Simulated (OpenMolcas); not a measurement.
# NH (imidogen): a chain of runs

Aim: a series of 9 runs (ROHF/6-31G*, CASSCF(6,5)/6-31G*, CASPT2(6,5)/6-31G*, CASPT2[IPEA 0](6,5)/6-31G*, SC-NEVPT2(6,5)/6-31G*, PC-NEVPT2(6,5)/6-31G*, MC-PDFT[tPBE](6,5)/6-31G*, MRCI(6,5)/6-31G*, and more) of NH (imidogen). 

The calculation is run with OpenMolcas 26.06.

## (1) The structure to begin with

NH has 2 atoms, charge 0, and is taken as a triplet. As SMILES, `[NH]`. The N1–H2 distance was set to 1.295 Å, away from the relaxed value.

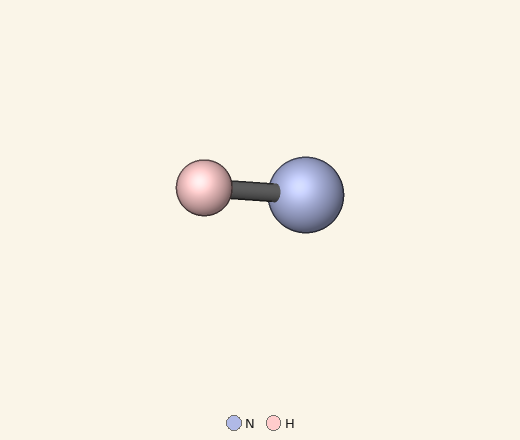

Viewed from a chosen angle; nitrogen light blue, hydrogen pink.

## (2) The energy at ROHF/6-31G(d) (spherical functions) (run 1)

step1.input reads:

```
&GATEWAY
  BasLib = $CurrDir
  Coord
  2
  angstrom
  N        0.000000       0.000000      -0.259090
  H        0.000000       0.000000       1.036210
  Basis = 6-31Gs
  Group = NoSym

&SEWARD

&SCF
  UHF
  Spin = 3
  PrOrbitals = 1 1

&RASSCF
  FileOrb = $Project.UnaOrb
  Spin = 3
  Nactel = 2 0 0
  Inactive = 3
  Ras2 = 2
  OutOrbitals = Canonical
  OrbListing = Nothing
```

The basis set 6-31G* is read from a file made from the Basis Set Exchange's data (not shown).

The run is started by

```
$ export MOLCAS_MEM=1860
$ pymolcas step1.input > step1.log
```

What it wrote, cut to the lines that bear on the results:

```text
--- Start Module: gateway ---
[...]
--- Stop Module: gateway /rc=_RC_ALL_IS_WELL_ ---
[...]
      Basis functions           16
[...]
--- Start Module: scf ---
[...]
       Convergence after  15 Iterations
[...]
::    Total SCF energy                                -54.9258607939
[...]
      Total spin, S                                     1.0244821570
[...]
--- Stop Module: scf /rc=_RC_ALL_IS_WELL_ ---
[...]
--- Start Module: rasscf ---
[...]
      Number of active orbitals                  2
[...]
      Spin quantum number                      1.0
[...]
      Active orbitals                            2
[...]
      Number of CSFs                             1
[...]
      Number of root(s) required                 1
[...]
      Convergence after  7 iterations
[...]
      printout of CI-coefficients larger than  0.05 for root  1
      energy=     -54.916229
      conf/sym  11     Coeff  Weight
             1  uu   1.00000 1.00000
      Natural orbitals and occupation numbers for root  1
      sym 1:   1.000000   1.000000
      ************************************************************************************************************************
      *                                                    Final results                                                     *
[...]
::    RASSCF root number  1 Total energy:    -54.91622871
[...]
      Total electronic charge=    8.000000
      Total            charge=   -0.000000
[...]
      Dipole Moment (debye):
      Origin of the operator (angstrom)=    0.0000    0.0000   -0.1721
                   X= -4.4815E-14               Y=  1.7310E-13               Z=  1.4424E+00           Total=  1.4424E+00
      Quadrupole Moment (debye*angstrom):
[...]
--- Stop Module: rasscf /rc=_RC_ALL_IS_WELL_ ---
[...]
```

Run time: 3.9 s. Hardware: 1 thread of AMD EPYC 7R43 (Zen 3), shared host; peak memory 0.37 GiB.

## (3) A single-point energy at CASSCF(6,5)/6-31G(d) (spherical functions) (run 2)

step2.input reads:

```
* HN CASSCF

&GATEWAY
  BasLib
  $CurrDir
  Coord
  2
  angstrom
  N        0.000000       0.000000      -0.259090
  H        0.000000       0.000000       1.036210
  Basis
  6-31Gs
  Group
  NoSym

&SEWARD

&RASSCF
  FileOrb
  $CurrDir/step1.RasOrb
  Spin
  3
  Nactel
  6 0 0
  Inactive
  1
  Ras2
  5
  OrbListing
  Nothing
  OrbAppear
  Compact
```

The basis set 6-31G* is read from a file made from the Basis Set Exchange's data (not shown).

The run is started by

```
$ export MOLCAS_MEM=1860
$ pymolcas step2.input > step2.log
```

What it wrote, cut to the lines that bear on the results:

```text
--- Start Module: gateway ---
[...]
--- Stop Module: gateway /rc=_RC_ALL_IS_WELL_ ---
--- Start Module: seward ---
[...]
      Basis functions           16
--- Stop Module: seward /rc=_RC_ALL_IS_WELL_ ---
[...]
--- Start Module: rasscf ---
[...]
      Number of active orbitals                  5
[...]
      Spin quantum number                      1.0
[...]
      Active orbitals                            5
[...]
      Number of CSFs                            45
[...]
      Number of root(s) required                 1
[...]
      Convergence after 10 iterations
[...]
      printout of CI-coefficients larger than  0.05 for root  1
      energy=     -54.956303
      conf/sym  11111     Coeff  Weight
             1  22uu0  -0.97828 0.95703
             8  2uduu   0.07331 0.00537
            15  2uuud  -0.05992 0.00359
            30  20uu2   0.17301 0.02993
      Natural orbitals and occupation numbers for root  1
      sym 1:   1.997093   1.929177   1.000000   1.000000   0.073729
      ************************************************************************************************************************
      *                                                    Final results                                                     *
[...]
::    RASSCF root number  1 Total energy:    -54.95630339
[...]
      Total electronic charge=    8.000000
      Total            charge=   -0.000000
[...]
      Dipole Moment (debye):
      Origin of the operator (angstrom)=    0.0000    0.0000   -0.1721
                   X=  1.0253E-13               Y=  3.5018E-14               Z=  1.2357E+00           Total=  1.2357E+00
      Quadrupole Moment (debye*angstrom):
[...]
--- Stop Module: rasscf /rc=_RC_ALL_IS_WELL_ ---
[...]
```

It took 4.2 s on 1 thread of AMD EPYC 7R43 (Zen 3), shared host; peak memory 0.36 GiB.

## (4) The energy at CASPT2(6,5)/6-31G(d) (spherical functions) (run 3)

step3.inp reads:

```
&GATEWAY
 BASLIB=$CurrDir
 COORD
 2
 angstrom
 N        0.000000       0.000000      -0.259090
 H        0.000000       0.000000       1.036210
 BASIS=6-31Gs
 GROUP=NoSym

&SEWARD

&RASSCF
 FILEORB=$CurrDir/step2.RasOrb
 SPIN=3
 NACTEL=6 0 0
 INACTIVE=1
 RAS2=5
 ORBLISTING=Nothing
 ORBAPPEAR=Compact

&CASPT2
 IPEA=0.25
 IMAGINARY=0.1
 FROZEN=1
```

The basis set 6-31G* is read from a file made from the Basis Set Exchange's data (not shown).

The run is started by

```
$ export MOLCAS_MEM=1860
$ pymolcas step3.inp > step3.log
```

What it wrote, cut to the lines that bear on the results:

```text
--- Start Module: gateway ---
[...]
--- Stop Module: gateway /rc=_RC_ALL_IS_WELL_ ---
[...]
      Basis functions           16
[...]
--- Start Module: rasscf ---
[...]
      Number of active orbitals                  5
[...]
      Spin quantum number                      1.0
[...]
      Active orbitals                            5
[...]
      Number of CSFs                            45
[...]
      Number of root(s) required                 1
[...]
      Convergence after  4 iterations
[...]
      printout of CI-coefficients larger than  0.05 for root  1
      energy=     -54.956303
      conf/sym  11111     Coeff  Weight
             1  22uu0  -0.97828 0.95703
             8  2uduu   0.07331 0.00537
            15  2uuud  -0.05992 0.00359
            30  20uu2   0.17301 0.02993
      Natural orbitals and occupation numbers for root  1
      sym 1:   1.997093   1.929177   1.000000   1.000000   0.073729
      ************************************************************************************************************************
      *                                                    Final results                                                     *
[...]
::    RASSCF root number  1 Total energy:    -54.95630339
[...]
      Total electronic charge=    8.000000
      Total            charge=   -0.000000
[...]
      Dipole Moment (debye):
      Origin of the operator (angstrom)=    0.0000    0.0000   -0.1721
                   X=  1.1090E-13               Y=  4.0033E-14               Z=  1.2357E+00           Total=  1.2357E+00
      Quadrupole Moment (debye*angstrom):
[...]
--- Stop Module: rasscf /rc=_RC_ALL_IS_WELL_ ---
[...]
--- Start Module: caspt2 ---
[...]
 ###    WARNING: User changed nr of frozen orbitals.                         ###
 ###############################################################################
[...]
      E2 (Variational):          -0.0857717688
      Total energy:             -55.0420751567
[...]
      Reference weight:           0.97442
[...]
::    CASPT2 Root  1     Total energy:    -55.04207516
[...]
--- Stop Module: caspt2 /rc=_RC_ALL_IS_WELL_ ---
[...]
```

It took 4.5 s on 1 thread of AMD EPYC 7R43 (Zen 3), shared host; peak memory 0.36 GiB.

Runs 4 to 8 aren't shown in full; the table further down has their settings and results.

## (5) The energy at MRACPF(6,5)/6-31G(d) (spherical functions) (run 9)

step9.inp reads:

```
* HN MR-ACPF
>>> EXPORT MOLCAS_PRINT=2
&GATEWAY
BasLib = $CurrDir
Coord
2
angstrom
N        0.000000       0.000000      -0.259090
H        0.000000       0.000000       1.036210
Basis = 6-31Gs
Group = NoSym
&SEWARD
&RASSCF
FileOrb = $CurrDir/step2.RasOrb
Spin = 3
Nactel = 6 0 0
Inactive = 1
Ras2 = 5
OrbListing = Nothing
OrbAppear = Compact
&MOTRA
LumOrb
Frozen = 1
&GUGA
Electrons = 6
Spin = 3
Inactive = 0
Active = 5
CIAll = 1
&MRCI
ACPF
```

The basis set 6-31G* is read from a file made from the Basis Set Exchange's data (not shown).

The run is started by

```
$ export MOLCAS_MEM=1860
$ pymolcas step9.inp > step9.log
```

What it wrote, cut to the lines that bear on the results:

```text
--- Start Module: gateway ---
[...]
--- Stop Module: gateway /rc=_RC_ALL_IS_WELL_ ---
[...]
      Basis functions           16
[...]
      Number of active orbitals                  5
[...]
      Spin quantum number                      1.0
[...]
      Active orbitals                            5
[...]
      Number of CSFs                            45
[...]
      Number of root(s) required                 1
[...]
      Convergence after  4 iterations
[...]
      printout of CI-coefficients larger than  0.05 for root  1
      energy=     -54.956303
      conf/sym  11111     Coeff  Weight
             1  22uu0  -0.97828 0.95703
             8  2uduu   0.07331 0.00537
            15  2uuud  -0.05992 0.00359
            30  20uu2   0.17301 0.02993
      Natural orbitals and occupation numbers for root  1
      sym 1:   1.997093   1.929177   1.000000   1.000000   0.073729
      ************************************************************************************************************************
      *                                                    Final results                                                     *
[...]
::    RASSCF root number  1 Total energy:    -54.95630339
[...]
      Dipole Moment (debye):
      Origin of the operator (angstrom)=    0.0000    0.0000   -0.1721
                   X=  1.1090E-13               Y=  4.0033E-14               Z=  1.2357E+00           Total=  1.2357E+00
      Quadrupole Moment (debye*angstrom):
[...]
      *** WARNING: Default frozen orbitals is overwritten by user input.
      *** Default values:   1
[...]
--- Start Module: guga ---
[...]
--- Stop Module: guga /rc=_RC_ALL_IS_WELL_ ---
--- Start Module: mrci ---
[...]
       USE THE DEFAULT ACPF G-VALUE GFAC=  0.33333333333333331
[...]
    MR ACPF CALCULATION.
[...]
            REFERENCE CI ENERGY:   -54.95630339
[...]
        ACPF CORRELATION ENERGY:    -0.09939096
                    ACPF ENERGY:   -55.05569435
[...]
      Total electronic charge=    8.000000
      Total            charge=   -0.000000
[...]
  ACPF State   1     Total energy:    -55.05569435
[...]
--- Stop Module: mrci /rc=_RC_ALL_IS_WELL_ ---
[...]
```

Run time: 3.3 s. Hardware: 1 thread of AMD EPYC 7R43 (Zen 3), shared host; peak memory 0.37 GiB.

## (6) Overview of the runs

```tsv
run	level	active rule	inactive	energy (Eh)	dipole moment (D) of the reference	wall time
1	ROHF/6-31G* (spherical functions)	–	–	-54.916229	1.44	3.9 s
2	CASSCF(6,5)/6-31G* (spherical functions)	full valence	1	-54.956303	1.24	4.2 s
3	CASPT2(6,5)/6-31G* (spherical functions)	full valence	1	-55.042075	1.24	4.5 s
4	CASPT2[IPEA 0](6,5)/6-31G* (spherical functions)	full valence	1	-55.046955	1.24	3.9 s
5	SC-NEVPT2(6,5)/6-31G* (spherical functions)	full valence	1	-55.037158	1.24	2.7 s
6	PC-NEVPT2(6,5)/6-31G* (spherical functions)	full valence	1	-55.038087	1.24	2.7 s
7	MC-PDFT[tPBE](6,5)/6-31G* (spherical functions)	full valence	1	-55.112128	1.24	2.8 s
8	MRCI(6,5)/6-31G* (spherical functions)	full valence	1	-55.053447	1.24	2.7 s
9	MRACPF(6,5)/6-31G* (spherical functions)	full valence	1	-55.055694	1.24	3.3 s
```

## (7) Summary of results

| quantity | value |
| --- | --- |
| run 9, MRACPF(6,5)/6-31G*: total energy | -55.05569 Eh |
| run 9, MRACPF(6,5)/6-31G*: dipole moment (CASSCF density) | 1.24 D |

Below the ROHF energy at the same shape and in the same basis (6-31G*): CASSCF(6,5) -40.1 mEh; CASPT2(6,5) -125.8 mEh; CASPT2[IPEA 0](6,5) -130.7 mEh; SC-NEVPT2(6,5) -120.9 mEh; PC-NEVPT2(6,5) -121.9 mEh; MRCI(6,5) -137.2 mEh. Active-space methods hold only the correlation inside their space unless a perturbation or CI step follows. All runs together took 31 s, the longest 4.5 s.
